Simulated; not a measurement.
```xyz
8

Cl    1.9920   -1.4995   -0.6017
Cl   -0.5525    0.4126   -2.4583
Cl    1.4770    2.0755    0.1290
Ga    0.7088    0.2373   -0.7110
N    -0.7032   -0.2576    0.7147
H    -0.7148    0.4447    1.4565
H    -1.6310   -0.3030    0.2894
H    -0.4841   -1.1670    1.1254
```

Geometry: PBE0-D4/def2-SVP.

Computed with isolated molecule in a Gaussian basis; Kohn-Sham density functional theory, functional PBE0.

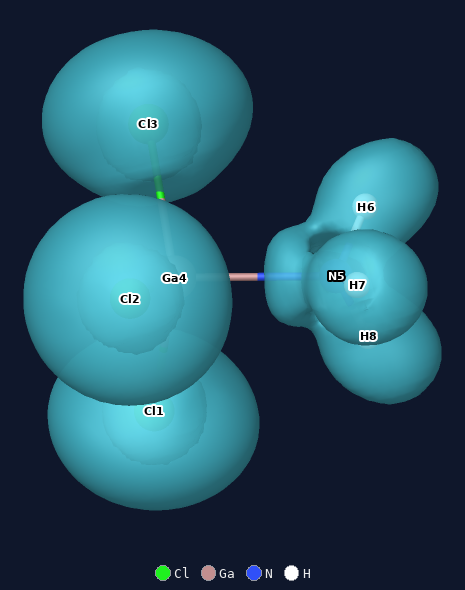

Cl₃GaH₃N (SMILES [NH3+][Ga-]([Cl])([Cl])[Cl]). Isosurface of the electron localisation function at 0.75 (cyan), seen across its widest extent. Only the valence region is drawn (cores and ρ < 0.01 e/Å³ removed).

Where are the electrons localised?

The surface consists of three regions wrapped around Cl (the valence shell of each) and one joined region spread over several atoms (H, N), in which their bonds and any lone pairs are merged.

Values along some short contacts:
Ga–N (2.07 Å): the ELF peaks at about 0.95 in the valence shell of N, 0.6 Å from its nucleus, and is about 0.35 at the midpoint. Ga–Cl (2.16 Å): the ELF peaks at about 0.85 in the valence shell of Cl, 0.9 Å from its nucleus, and is about 0.60 at the midpoint.

Timing: the run behind this (8 atoms in its input) took 18 s of wall time on 2 threads of Arm Neoverse V2. The command was `dft run input.yaml --threads 2 --pin off --max-ram 5220MiB --events-out events.jsonl --progress --plain --runs-dir runs`. The host was shared with other jobs. The program was a development build.
